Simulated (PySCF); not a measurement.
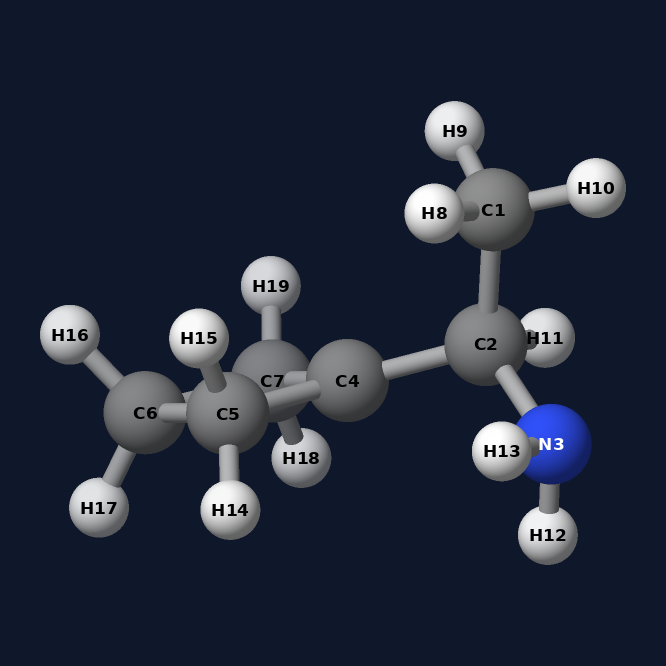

Charge 0, doublet. Computed geometry: GFN2-xTB optimisation. No frequency run is at hand to confirm it as a minimum. Method: UKS B3LYP, pcH-1 on C H N, non-relativistic (PySCF 2.14.0). Fermi-contact and spin-dipolar terms alone, no spin-orbit part.

Which nucleus has the largest dipolar (anisotropic) hyperfine coupling?

13C at C4: principal values −79.6, −77.8, 157.4 MHz.

List the isotropic and dipolar parts for the nuclei with the largest dipolar parts, one of each equivalent set.

```json
{"atom": "C4", "isotope": "13C", "a_iso (MHz)": "101.0", "dipolar part (MHz)": "−79.6, −77.8, 157.4"}
{"atom": "H11", "isotope": "1H", "a_iso (MHz)": "10.9", "dipolar part (MHz)": "−5.5, −3.9, 9.4"}
{"atom": "H18", "isotope": "1H", "a_iso (MHz)": "117.5", "dipolar part (MHz)": "−4.4, −3.9, 8.3"}
{"atom": "H14", "isotope": "1H", "a_iso (MHz)": "110.2", "dipolar part (MHz)": "−4.3, −3.9, 8.3"}
{"atom": "H12", "isotope": "1H", "a_iso (MHz)": "−4.2", "dipolar part (MHz)": "−7.0, −1.2, 8.2"}
{"atom": "C1", "isotope": "13C", "a_iso (MHz)": "44.0", "dipolar part (MHz)": "−4.1, −3.9, 8.0"}
{"atom": "H19", "isotope": "1H", "a_iso (MHz)": "110.5", "dipolar part (MHz)": "−4.3, −3.4, 7.7"}
{"atom": "H15", "isotope": "1H", "a_iso (MHz)": "104.3", "dipolar part (MHz)": "−4.1, −3.4, 7.5"}
```

Cost: the PySCF run behind this (19 atoms in its input) needed 65 s (wall time) on one thread of Arm Neoverse V2, with a peak memory of 0.96 GiB. The host was shared, so the time is rough.
